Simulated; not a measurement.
**BP (honeycomb bilayer): band gap by G0W0 on HSE06**

Wanted: the fundamental gap of BP (honeycomb bilayer) with a many-body correction, and what it costs.

Method: HSE06, then G0W0 on it, plane waves, PAW, in the unnamed code.

In doubt: masses and optical values from hybrid runs of this build are listed as unsure (step 3), which bears on the screening that GW takes from such a start.

## (1) The structure

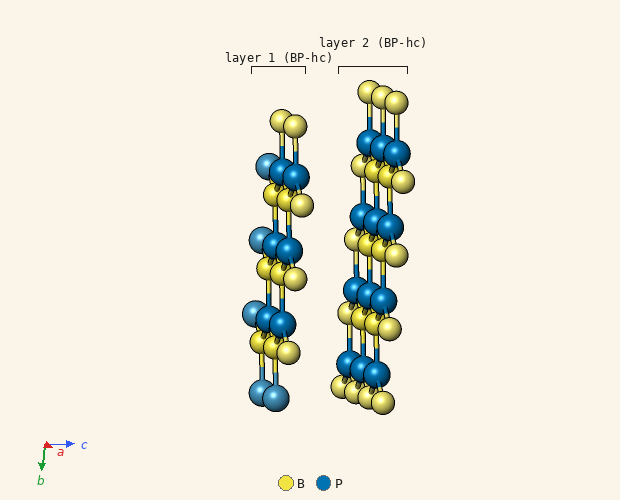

The starting structure, seen from the side, with the c axis across the page (boron yellow, phosphorus blue). 2×3×1 cells are drawn. Some periodic images of atoms are drawn too.

The cell holds 4 atoms: 2 B and 2 P. Its edges and angles: a = 3.192 Å, b = 3.192 Å, c = 30.200 Å, α = 90.0°, β = 90.0°, γ = 120.0°. Regions: layer 1 (BP-hc), 2 atoms (1 B and 1 P); layer 2 (BP-hc), 2 atoms (1 B and 1 P). Vacuum lies along c.

The structure was relaxed with PBEsol-D3(BJ). The runs that relaxed it are not among those shown. The Coulomb interaction is cut off across the vacuum.

## (2) The starting point: HSE06

HSE06 mixes in a quarter of exact exchange at short range. Exchange couples all pairs of k points, which makes a full band path dear, so levels are read on the mesh and at chosen points.

This step: DFT, HSE06, plane waves, PAW; PAW set soft_1.

The input, input.yaml:

```yaml
crystal:
  lattice:
    - [3.1917572081, 0.0, 0.0]
    - [-1.595878604, 2.7641428249, 0.0]
    - [0.0, 0.0, 30.2]
  atoms:
    - { symbol: B, position: [0.3333333333, 0.6666666667, 0.4424604449] }
    - { symbol: P, position: [0.6666666667, 0.3333333333, 0.4434499616] }
    - { symbol: B, position: [0.6666666667, 0.3333333333, 0.5568070282] }
    - { symbol: P, position: [0.0, 0.0, 0.5575395551] }
  periodic: [true, true, false]
kpoints:
  mp_grid: { grid: [6, 6, 1] }
  band_path:
    path: [[0.0, 0.0, 0.0], [0.5, 0.0, 0.0], [0.3333333333, 0.3333333333, 0.0]]
    npoints: 1
hamiltonian:
  xc: hse06
  pseudopotentials: { kind: paw, paw: { folder: soft_1 } }
scf:
  occupations: { method: fixed }
  n_extra_bands: 5
output:
  eigenvalues: true
```

Run with:

```console
> dft run input.yaml --threads 4 --pin off --max-ram 17510MiB --backend cpu --events-out ev --progress --plain --runs-dir out
```

Numbers of over 12 decimals in the logs are rounded to 6 here.

Output:

```text
scf.n_extra_bands = 5 over 8 filled bands (N_el = 16.0): the run solves 13 bands
Engine: dft, x86_64-unknown-linux-gnu
Pseudopotentials: kind: paw
Pseudopotential: B, paw, valence charge 3, recommended cutoff 420 eV (normal), soft_1/B.paw
Pseudopotential: P, paw, valence charge 5, recommended cutoff 420 eV (normal), soft_1/P.paw
Functional definition: HSE06
  parameter a = 0.25
  parameter omega = 0.11/bohr
  exchange = pbe_x - a*pbe_x_sr(omega) + a*exact_x_sr(omega)
  correlation = pbe_c
davidson cushion auto → on  (no smearing: the cushion is to keep the highest requested band from converging to the state above it; pin scf.eigensolver.cushion to override)
Crystal: 4 atoms, lattice volume = 266.439 Å³
Basis set: ecut = 420 eV, 5273 PW (Γ)
Bands: 13, of which v1, the nominal top of the filled ones, is band 8 counted from 1 (7 counted from 0)
Symmetry: 6 space group operations
Space group: P3m1 (ITA 156), of the structure as read, at distance tolerance 6.4e-5 Å
k-points: 7 of 36 (time reversal used)
Non-local potential: B, projectors of the file, l = 0: 2, l = 1: 2, l = 2: 1
Non-local potential: P, projectors of the file, l = 0: 2, l = 1: 2, l = 2: 1
PAW form: soft (Blöchl's): semilocal exchange-correlation on the pseudo side does not see the compensation charge
PAW frozen core: B, regenerated for the run's functional, and the local potential with it (the file was generated under x = pbe(κ = 0.804, μ = 0.219515), c = pbe(β = 0.066725))
PAW frozen core: P, regenerated for the run's functional, and the local potential with it (the file was generated under x = pbe(κ = 0.804, μ = 0.219515), c = pbe(β = 0.066725))
PAW one-centre angular grid: B, 110 points (default); XC on 64 Gauss nodes
PAW one-centre angular grid: P, 110 points (default); XC on 64 Gauss nodes
Initial density: superposition of atomic densities (neutral atoms: chi_scale 0, normalization atom)
Initial wavefunctions: pseudopotential atomic-orbital guess
Functional: x = pbe(κ = 0.804, μ = 0.219515), c = pbe(β = 0.066725), warm-up for x = pbe(κ = 0.804, μ = 0.219515) + 0.25 (exact − pbe) at short range (hse, ω = 0.207870 Å⁻¹), c = pbe(β = 0.066725); HSE06 as pw.x's `hse` composes it (authors' and Libxc's form: `xc: wpbeh`)
iter 1 solved again at ethr=3.07e-2 eV; its pass at ethr=1.00e-1 eV (dr2=4.92e0 eV) is discarded
SCF iter   1: F=—  HF=-1824.922316 eV  |F-HF|=—  |Δ(HF+E_count)|=         —  Δρ=3.95e-2  dr2=4.97e0  ethr=3.07e-2  ⟨swp⟩=2.9  Hψ=597  notcnv=0
preconditioner: auto → none  [insulator: Δε(μ)=0.002 eV  Ē_g=10.856 eV  n_scr=16 (ndim 8)  ℏωp=9.1 eV  f_vac=0.717]
SCF iter   2: F=—  HF=-1823.437586 eV  |F-HF|=—  |Δ(HF+E_count)|=    1.48e0  Δρ=1.51e-2  dr2=6.37e-1  ethr=3.07e-2  ⟨swp⟩=4.6  Hψ=256  notcnv=0  defer=6
SCF iter   3: F=—  HF=-1823.348991 eV  |F-HF|=—  |Δ(HF+E_count)|=   8.86e-2  Δρ=6.76e-3  dr2=4.41e-1  ethr=3.98e-3  ⟨swp⟩=6.6  Hψ=285  notcnv=0  defer=5
SCF iter   4: F=—  HF=-1823.391789 eV  |F-HF|=—  |Δ(HF+E_count)|=   4.28e-2  Δρ=5.73e-3  dr2=1.32e0  ethr=2.76e-3  ⟨swp⟩=6.0  Hψ=281  notcnv=0  defer=6  recentre
SCF iter   5: F=—  HF=-1823.292821 eV  |F-HF|=—  |Δ(HF+E_count)|=   9.90e-2  Δρ=2.05e-3  dr2=6.11e-2  ethr=2.76e-3  ⟨swp⟩=4.1  Hψ=246  notcnv=0  defer=3
SCF iter   6: F=—  HF=-1823.284480 eV  |F-HF|=—  |Δ(HF+E_count)|=   8.34e-3  Δρ=1.04e-3  dr2=9.35e-3  ethr=3.82e-4  ⟨swp⟩=3.4  Hψ=225  notcnv=0  defer=4
iter 7 solved again at ethr=2.31e-6 eV; its pass at ethr=5.85e-5 eV (dr2=3.69e-4 eV) is discarded
SCF iter   7: F=—  HF=-1823.282948 eV  |F-HF|=—  |Δ(HF+E_count)|=   1.53e-3  Δρ=2.30e-4  dr2=4.00e-4  ethr=2.31e-6  ⟨swp⟩=4.4  Hψ=539  notcnv=0  defer=3
SCF iter   8: F=—  HF=-1823.282888 eV  |F-HF|=—  |Δ(HF+E_count)|=   6.02e-5  Δρ=1.20e-4  dr2=9.14e-5  ethr=2.31e-6  ⟨swp⟩=3.9  Hψ=270  notcnv=0  defer=1
[...]
SCF 1 stopped early in 9 iterations: F = -1823.282870 eV  dr2 = 1.07e-5
  greatest PAW one-centre occupation: 0.769 electrons in one spin orbital (limit 2), on the P atom at site 1 (counted from 0), in its partial waves of l = 0
Initial density: handed on by an earlier stage of this run
Initial wavefunctions: those handed on with the density
Functional: x = pbe(κ = 0.804, μ = 0.219515) + 0.25 (exact − pbe) at short range (hse, ω = 0.207870 Å⁻¹), c = pbe(β = 0.066725); HSE06 as pw.x's `hse` composes it (authors' and Libxc's form: `xc: wpbeh`)
Exchange kernel: α = 0.2500, screened, ω = 0.2079 Å⁻¹, Wigner–Seitz truncation, v(0) = 1044.5560 eV·Å³, q-mesh 6×6×1, nearest image of the exchange supercell L = 19.15 Å, pair-density grid 15×15×128, without the augmentation charges, whose exchange is taken in its separable form by FFT convolution over the k-point mesh (sized by the pseudopotential files, 20×20×216 at the most)
Frozen-core exchange: fock
[...]
preconditioner: auto → none  [insulator: Δε(μ)=1.060 eV  Ē_g=11.854 eV  n_scr=16 (ndim 8)  ℏωp=9.1 eV  f_vac=0.729]
[...]
SCF iter   5: F=—  HF=-1824.434857 eV  |F-HF|=—  |Δ(HF+E_count)|=   1.69e-4  Δρ=6.15e-5  dr2=1.73e-4  ethr=6.66e-7  ⟨swp⟩=3.6  Hψ=303  notcnv=0  defer=2
SCF iter   6: F=—  HF=-1824.434827 eV  |F-HF|=—  |Δ(HF+E_count)|=   2.95e-5  Δρ=1.67e-5  dr2=5.32e-5  ethr=6.66e-7  ⟨swp⟩=3.6  Hψ=235  notcnv=0  defer=1
SCF iter   7: F=—  HF=-1824.435066 eV  |F-HF|=—  |Δ(HF+E_count)|=   2.39e-4  Δρ=9.39e-5  dr2=3.51e-5  ethr=4.44e-8  ⟨swp⟩=6.3  Hψ=387  notcnv=0  defer=3
SCF iter   8: F=—  HF=-1824.435061 eV  |F-HF|=—  |Δ(HF+E_count)|=   5.31e-6  Δρ=2.09e-5  dr2=1.83e-5  ethr=4.44e-8  ⟨swp⟩=4.0  Hψ=312  notcnv=0  defer=2
SCF iter   9: F=-1824.435057 eV  HF=-1824.435057 eV  |F-HF|=1.20e-8  |Δ(HF+E_count)|=   4.12e-6  Δρ=5.35e-6  dr2=3.23e-6  ethr=4.44e-8  ⟨swp⟩=4.0  Hψ=257  notcnv=0  defer=2
SCF 2 stopped early in 9 iterations: F = -1824.435057 eV  dr2 = 3.23e-6
  greatest PAW one-centre occupation: 0.764 electrons in one spin orbital (limit 2), on the P atom at site 1 (counted from 0), in its partial waves of l = 0
hybrid outer 1: dexx = +7.082e-3 eV, tail = 9.62e-6 eV
Exchange kernel: α = 0.2500, screened, ω = 0.2079 Å⁻¹, Wigner–Seitz truncation, v(0) = 1044.5560 eV·Å³, q-mesh 6×6×1, nearest image of the exchange supercell L = 19.15 Å, pair-density grid 15×15×128, without the augmentation charges, whose exchange is taken in its separable form by FFT convolution over the k-point mesh (sized by the pseudopotential files, 20×20×216 at the most)
Frozen-core exchange: fock
SCF iter   1: F=—  HF=-1824.434998 eV  |F-HF|=—  |Δ(HF+E_count)|=         —  Δρ=2.58e-5  dr2=2.56e-6  ethr=3.01e-7  ⟨swp⟩=4.3  Hψ=241  notcnv=0
preconditioner: auto → none  [insulator: Δε(μ)=1.067 eV  Ē_g=11.885 eV  n_scr=16 (ndim 8)  ℏωp=9.1 eV  f_vac=0.729]
iter 2 solved again at ethr=6.55e-10 eV; its pass at ethr=1.34e-8 eV (dr2=1.05e-7 eV) is discarded
SCF iter   2: F=—  HF=-1824.434997 eV  |F-HF|=—  |Δ(HF+E_count)|=   5.85e-7  Δρ=4.51e-6  dr2=2.97e-7  ethr=6.55e-10  ⟨swp⟩=4.0  Hψ=533  notcnv=0
SCF iter   3: F=—  HF=-1824.434998 eV  |F-HF|=—  |Δ(HF+E_count)|=   7.32e-7  Δρ=7.32e-6  dr2=1.69e-7  ethr=6.55e-10  ⟨swp⟩=5.4  Hψ=326  notcnv=0  defer=6
SCF iter   4: F=-1824.434998 eV  HF=-1824.434998 eV  |F-HF|=1.72e-8  |Δ(HF+E_count)|=   6.78e-9  Δρ=2.76e-6  dr2=2.47e-8  ethr=6.55e-10  ⟨swp⟩=4.4  Hψ=251  notcnv=0  defer=6
SCF 3 converged in 4 iterations: F = -1824.434998 eV  dr2 = 2.47e-8
hybrid outer 2: dexx = +1.095e-6 eV, tail = 5.15e-8 eV, Δε = 1.84e-3 eV (about 1.55e-4 eV left of the loop's levels)
NSCF: frozen V_eff on 3 k-points
hybrid SCF converged: 2 outer / 13 inner (+9 warm-up), last move |dexx| = 1.09e-6 eV, tail = 5.15e-8 eV
Stability not checked: this state was not tested for a lower state beside it, because the functional holds exact exchange (a hybrid, or Hartree-Fock), whose exchange loop this test does not read (fock_operator; see scf.lower_state_search)
Free energy (F): -1824.434998 eV
Frozen-core exchange: fock
Harris-Foulkes:  -1824.434998 eV  (|F-HF|=1.72e-8)
Internal energy: -1824.434998 eV  (E = F + TS)
E sigma→0 (E₀):  -1824.434998 eV
Fermi energy:    -5.411898 eV
--- Per-component energies (eV) ---
  E_band       = -197.538259
  E_kinetic    = 236.549461
  E_local      = -14617.973227  (includes V_loc(G=0)·N_el)
  E_nonlocal   = 80.082920
  E_hartree    = 7169.467690
  E_xc         = -171.159018
  E_vxc        = -160.791101  (∫ρ·V_xc dr)
  E_exx        = -26.776792  (= α·E_x^exact, valence–valence)
  E_paw        = -1286.489676  (= ΣΔE_a)
  E_vpaw       = -20.787356  (= ΣTr[D̂ρ^β])
  E_aug_tail   = 0.000010  (compensation charges beyond the density's cutoff)
  E_ewald      = 6792.040052
  E_core_change = -0.176417  (= ΣΔE_core)
  E_smearing   = -0.000000  (= −TS)
  E_closure    = -0.000000  (closes the sum)
  Σ components = -1824.434998   (vs F -1824.434998, Δ=4.55e-13)
--- Band table (eV; the first three rows and the last of 7) ---
  k-point 0: bands = [... 4 lower, -7.6794, -7.6794, -7.3820, -7.3820, -1.1476, -0.4489, -0.0470, -0.0470, ... 1 higher]
  k-point 1: bands = [... 4 lower, -9.3318, -8.8621, -8.4257, -8.1147, -0.8401, -0.6173, -0.3426, 0.1049, ... 1 higher]
  k-point 2: bands = [... 4 lower, -9.4843, -9.1629, -9.0276, -7.4113, -1.8873, -1.6614, -1.2183, -0.5755, ... 1 higher]
  k-point 6: bands = [... 4 lower, -12.7821, -12.4852, -5.9179, -5.4119, -4.3449, -3.6575, 1.3777, 1.8172, ... 1 higher]
  the weakly bound empty levels are not read free of the cell's end (exact_exchange)
```

Wall time 18 s (4 threads of Intel Xeon 6975P-C (Granite Rapids), shared host); peak memory 1.1 GiB; 66 s of CPU time.

The column dr2 measures how far the density is from self-consistency, as an energy; F and HF (Harris–Foulkes) agree once it is small.

This step gave:

* gap: 1.067 eV
* valence top at: K
* conduction bottom at: K
* least direct gap: 1.067 eV
* cell height: 30.2 Å
* thickness between outer atoms: 3.475 Å
* ionisation potential (top face): 5.565 eV
* electron affinity (top face): 4.498 eV
* exact-exchange fraction: 0.25

The gap is direct, at (0.333, 0.333, 0.000).

## (3) The quasiparticle correction

G0W0 replaces the xc potential by the self-energy, built once from these orbitals. Only a window of levels is corrected, while the sums run over the empty bands that the input names. This step takes PAW set soft_1 files.

This step: G0W0 on HSE06, plane waves, PAW; PAW set soft_1.

input.yaml, the sections that differ from step 2:

```yaml
kpoints:
  mp_grid: { grid: [6, 6, 1] }
scf:
  occupations: { method: fixed }
gw:
  n_empty_bands: 182
  ecut_chi: 45
  qp_bands: [v2, c2]
  qp_kpoints: band_edges
  screening: { model: contour_deformation }
# crystal, hamiltonian: as in step 2
# output: removed
```

Output:

```text
[...]
Crystal: 4 atoms, lattice volume = 266.439 Å³
Basis set: ecut = 420 eV, 5273 PW (Γ)
Bands: 12, of which v1, the nominal top of the filled ones, is band 8 counted from 1 (7 counted from 0)
[... 1 set-up line as in the run before ...]
[...]
k-points: 7 of 36 (time reversal used)
[...]
SCF iter   9: F=-1823.282874 eV  HF=-1823.282876 eV  |F-HF|=2.05e-6  |Δ(HF+E_count)|=   5.52e-6  Δρ=2.74e-5  dr2=3.37e-6  ethr=3.36e-7  ⟨swp⟩=3.6  Hψ=232  notcnv=0
SCF 1 stopped early in 9 iterations: F = -1823.282874 eV  dr2 = 3.37e-6
[...]
Frozen-core exchange: fock
SCF iter   1: F=—  HF=-1824.434210 eV  |F-HF|=—  |Δ(HF+E_count)|=         —  Δρ=2.33e-3  dr2=1.40e-2  ethr=2.11e-7  ⟨swp⟩=12.4  Hψ=707  notcnv=0
[...]
SCF iter   9: F=-1824.435056 eV  HF=-1824.435056 eV  |F-HF|=1.24e-9  |Δ(HF+E_count)|=   3.48e-6  Δρ=5.28e-6  dr2=3.10e-6  ethr=6.26e-8  ⟨swp⟩=3.4  Hψ=226  notcnv=0  defer=1
SCF 2 stopped early in 9 iterations: F = -1824.435056 eV  dr2 = 3.10e-6
[...]
hybrid outer 1: dexx = +7.201e-3 eV, tail = 9.95e-6 eV
[...]
Frozen-core exchange: fock
SCF iter   1: F=—  HF=-1824.434998 eV  |F-HF|=—  |Δ(HF+E_count)|=         —  Δρ=2.60e-5  dr2=2.60e-6  ethr=3.11e-7  ⟨swp⟩=3.4  Hψ=222  notcnv=0
[...]
SCF iter   4: F=-1824.434998 eV  HF=-1824.434998 eV  |F-HF|=1.70e-8  |Δ(HF+E_count)|=   8.60e-9  Δρ=2.74e-6  dr2=2.44e-8  ethr=7.36e-10  ⟨swp⟩=3.6  Hψ=226  notcnv=0  defer=4
SCF 3 converged in 4 iterations: F = -1824.434998 eV  dr2 = 2.44e-8
[...]
NSCF: frozen V_eff on 7 k-points
Exchange-term sweep: 0 of 7 (spin, k) points
Exchange-term sweep: 1 of 7 (spin, k) points
Exchange-term sweep: 2 of 7 (spin, k) points
Exchange-term sweep: 3 of 7 (spin, k) points
Exchange-term sweep: 4 of 7 (spin, k) points
Exchange-term sweep: 5 of 7 (spin, k) points
Exchange-term sweep: 6 of 7 (spin, k) points
Exchange-term sweep: 7 of 7 (spin, k) points
G₀W₀ screening: q 1/7
[... further progress lines ...]
[...]
Free energy (F): -1824.434998 eV
Frozen-core exchange: fock
[...]
Internal energy: -1824.434998 eV  (E = F + TS)
E sigma→0 (E₀):  -1824.434998 eV
Fermi energy:    -5.411902 eV
[...]
--- Band table (eV; the first three rows and the last of 7) ---
[...]
the weakly bound empty levels are not read free of the cell's end (exact_exchange)
  guard bands above this table: 2 of the run's 12 bands. The solve was not asked for them (output.publish_guard_bands: true or output.eigenvalues: true publishes all)
--- G₀W₀: contour deformation, 6 samples at zero and on the imaginary axis and 2 off it, 36 q-points, 182 empty bands' worth ---
  eigenvalues of the whole cell's RPA ε∞ on this k-mesh (on a slab, of 1 + 4πα/V) = 1.1730, 4.4261, 4.4261; static W/v taken at q = 0 is 0.431455
  gw.qp_kpoints: band_edges: 5 of 7 stored k-points solved, in 1 pass; an edge of the gap read off the rows below is read off those points alone
    valence top: of the k-points left out ik 2 came nearest to being solved in a further pass, in band 8 (counted from 1, as in the quasiparticle table): it holds the edge there only if its correction is more favourable than any solved in that band by at least 1.727 eV; those differ by 0.272 eV
    conduction bottom: of the k-points left out ik 2 came nearest to being solved in a further pass, in band 9 (counted from 1, as in the quasiparticle table): it holds the edge there only if its correction is more favourable than any solved in that band by at least 1.988 eV; those differ by 0.510 eV
    ik  band        ε_KS         Σx   Σc(E_QP)       V_xc       Z   E_QP_lin       E_QP  E_QP is
     0     7     -7.3820   -17.9291     2.4375   -15.8086  0.7194    -7.0695    -7.0649  root
     0     8     -7.3820   -17.9291     2.4375   -15.8086  0.7194    -7.0695    -7.0649  root
     0     9     -1.1476    -1.9991    -2.4394    -4.4000  0.7944    -1.1860    -1.1861  root
     0    10     -0.4489    -0.8594    -1.6793    -2.4356  0.8312    -0.5514    -0.5519  root
     1     7     -8.4257   -17.9034     2.6032   -15.6134  0.7072    -8.1173    -8.1125  root
     1     8     -8.1147   -17.9143     2.5858   -15.6364  0.7110    -7.8111    -7.8067  root
     1     9     -0.8401    -6.4528    -3.8316   -10.7562  0.7277    -0.3538    -0.3683  root
     1    10     -0.6173    -4.2250    -3.1416    -7.6056  0.7581    -0.3754    -0.3784  root
     3     7     -7.2135   -13.6690     1.5139   -12.2333  0.6911    -7.1356    -7.1352  root
     3     8     -6.4091   -13.5431     1.2131   -12.3975  0.7102    -6.3419    -6.3416  root
     3     9     -3.6259    -7.2648    -3.0765   -10.7173  0.7266    -3.2419    -3.2499  root
     3    10     -3.1551    -7.3225    -3.1981   -10.9238  0.7202    -2.7419    -2.7519  root
     5     7     -7.5589   -13.4991     1.6152   -11.9557  0.6817    -7.4875    -7.4871  root
     5     8     -6.2272   -13.6993     1.1377   -12.6365  0.7128    -6.1525    -6.1522  root
     5     9     -3.2984    -7.2456    -3.1981   -10.8386  0.7199    -2.8945    -2.9035  root
     5    10     -2.4416    -7.5358    -3.4708   -11.4138  0.6973    -2.0272    -2.0345  root
     6     7     -5.9179   -13.0834     0.6816   -12.4731  0.7215    -5.8468    -5.8466  root
     6     8     -5.4119   -13.7758     0.9133   -12.9074  0.7213    -5.3672    -5.3671  root
     6     9     -4.3449    -7.3576    -2.8795   -10.6685  0.7226    -3.9031    -3.9135  root
     6    10     -3.6575    -8.0477    -2.8680   -11.3488  0.7233    -3.2140    -3.2244  root
```

Wall time 51 s (4 threads); peak memory 1.4 GiB; 3 min of CPU time.

This step gave:

| Property | Result |
| --- | --- |
| bands summed | 190 |
| plane waves in the screening matrix | 183 |
| q-points in the mesh | 36 |
| G0W0 gap on the mesh | 1.454 eV |
| k of the valence top | 0.3333, 0.3333, 0 |
| k of the conduction bottom | 0.3333, 0.3333, 0 |
| starting gap on the mesh | 1.067 eV |
| Z at the valence top | 0.7213 |
| Z at the conduction bottom | 0.7226 |
| least direct G0W0 gap on the computed points | 1.454 eV |

The gap on the mesh goes from 1.07 eV to 1.45 eV, a correction of +0.39 eV. Between the two edge states, bare exchange in place of the xc potential would open the gap by 4.18 eV, and correlation takes back 3.79 eV.

Limits: finite bands, cutoff and mesh; coarse mesh for a sheet. v1 is the top filled band, c1 the lowest empty one. Levels before and after the correction, in eV, zero at the valence-band top of each column:

|  | conduction bottom | valence top |
| --- | --- | --- |
| HSE06 | 1.07 | 0.00 |
| G0W0 | 1.45 | 0.00 |

|  | level | occupation | energy (eV) |
| --- | --- | --- | --- |
| HSE06 | (0.333 0.333 0) v2 | 2 | -0.506 |
| HSE06 | (0.333 0.333 0) v1 | 2 | 0.000 |
| HSE06 | (0.333 0.333 0) c1 | 0 | 1.067 |
| HSE06 | (0.333 0.333 0) c2 | 0 | 1.754 |
| G0W0 | (0.333 0.333 0) v2 | 2 | -0.480 |
| G0W0 | (0.333 0.333 0) v1 | 2 | 0.000 |
| G0W0 | (0.333 0.333 0) c1 | 0 | 1.454 |
| G0W0 | (0.333 0.333 0) c2 | 0 | 2.143 |

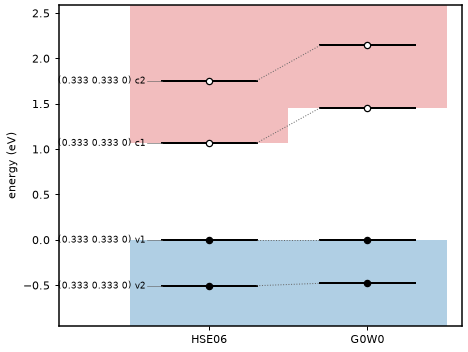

Levels before and after the correction. Shaded: valence and conduction bands. Filled marks are occupied levels, open marks empty ones.

How the two edges are built up, in eV (the quasiparticle level is the starting level plus Σx plus Σc less Vxc):

| run | edge | start | Σx | Σc | Vxc | Z | QP |
| --- | --- | --- | --- | --- | --- | --- | --- |
| G0W0 | valence top | -5.41 | -13.78 | 0.91 | -12.91 | 0.72 | -5.37 |
| G0W0 | conduction bottom | -4.34 | -7.36 | -2.88 | -10.67 | 0.72 | -3.91 |

For a hybrid start, Vxc holds its share of exact exchange.

## (4) Results

```json
{
 "HSE06 gap": "1.07 eV, direct",
 "G0W0 gap on the mesh": "1.45 eV, from k = (0.333, 0.333, 0.000) to k = (0.333, 0.333, 0.000)",
 "GW settings": "6×6×1 mesh, 182 empty bands, screening to 45 eV, PAW set soft_1 files",
 "known limits": "not at the basis limit; coarse mesh for a sheet"
}
```

**Reading.** G0W0 changes the gap by +0.39 eV, from 1.07 eV to 1.45 eV on the mesh: the valence edge shifts by +0.04 eV and the conduction edge by +0.43 eV on the run's own scale; in a sheet such absolute shifts are far from their band limit. Z is 0.72 and 0.72 at the edges, as usual for well-defined quasiparticles. The GW step took 51 s, about 2.8 times the 18 s of the HSE06 step. Bands and cutoff are finite, so the gap is not at the basis limit. The miss can reach some tenths of an eV and take either sign; the mesh is an error of its own. The mesh in the plane is coarse for a sheet; gap and any exciton binding can still move on denser ones.

[Paths, hosts, dates, memory and timing lines, banners, echoed tables and standing remarks are left out of the program output.]

[Logs are printed without paths, hosts, clocks, repeated set-up lines and the standing remarks that a program may print on its own settings, such as how far it seeks lower states.]

[Runs of the session that timed out or met a known fault of the program may be left out.]

[Cells called generated may have been cut or substituted from an entry of the Crystallography Open Database or the Materials Project.]

[Hosts, paths, dates, database ids (printed as entryN), source tags and the programs' standing remarks are cut or masked in the printed files.]
